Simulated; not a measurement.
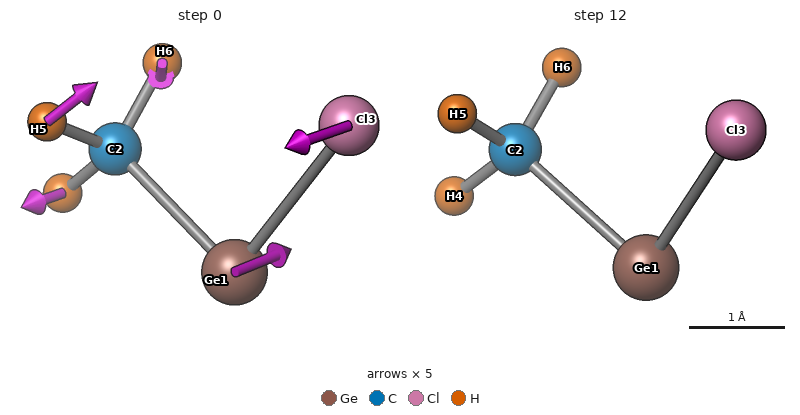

The structure of CH₃ClGe before (left) and after (right) a relaxation, at one scale. The purple arrows give the displacements, magnified 5 times.

The picture is a ball-and-stick view, seen from a free direction.

All numbers below come from RKS PBE0-D4/def2-TZVP.

Input file:
```yaml
crystal:
  periodic: [false, false, false]
  atoms:
    - {symbol: Ge, position_ang: [-0.144084, 0.316834, -1.323710]}
    - {symbol: C, position_ang: [1.207992, 0.078713, 0.111357]}
    - {symbol: Cl, position_ang: [-1.488800, 1.684676, -0.132912]}
    - {symbol: H, position_ang: [1.864183, -0.765729, -0.112225]}
    - {symbol: H, position_ang: [1.815254, 0.991497, 0.129469]}
    - {symbol: H, position_ang: [0.760170, -0.046858, 1.097515]}
basis:
  gaussian: {orbitals: def2-TZVP}
hamiltonian: {xc: pbe0, dispersion: d4}
relax: {f_tol: 0.005, max_steps: 200}
```

Launched with:
```bash
dft run in.yaml --threads 4 --pin off --events-out ev --progress --plain --max-ram 9574MiB
```

Question: Describe what moved and what it gained.

Answer: The largest move after the best rigid fit is that of Cl3, 0.18 Å. Largest moves by element: Cl 0.18 Å, Ge 0.18 Å, H 0.14 Å, C 0.01 Å. Some distances before and after: Ge1–Cl3 2.258 → 2.199 Å. Bond angles that change, for instance: Ge1–C2–H6 112.8° → 109.5°, Ge1–C2–H5 106.8° → 109.5°. Over 10 accepted moves (12 points after the start) the energy falls by 0.60 kcal/mol. The largest force component goes from 0.48 to 0.00059 eV/Å. The line search rejected the trial steps at points 6, 11 of the run, counted from 0. Cost: 35 s on 4 threads of Intel Xeon @ 2.50GHz, with other jobs on the host.
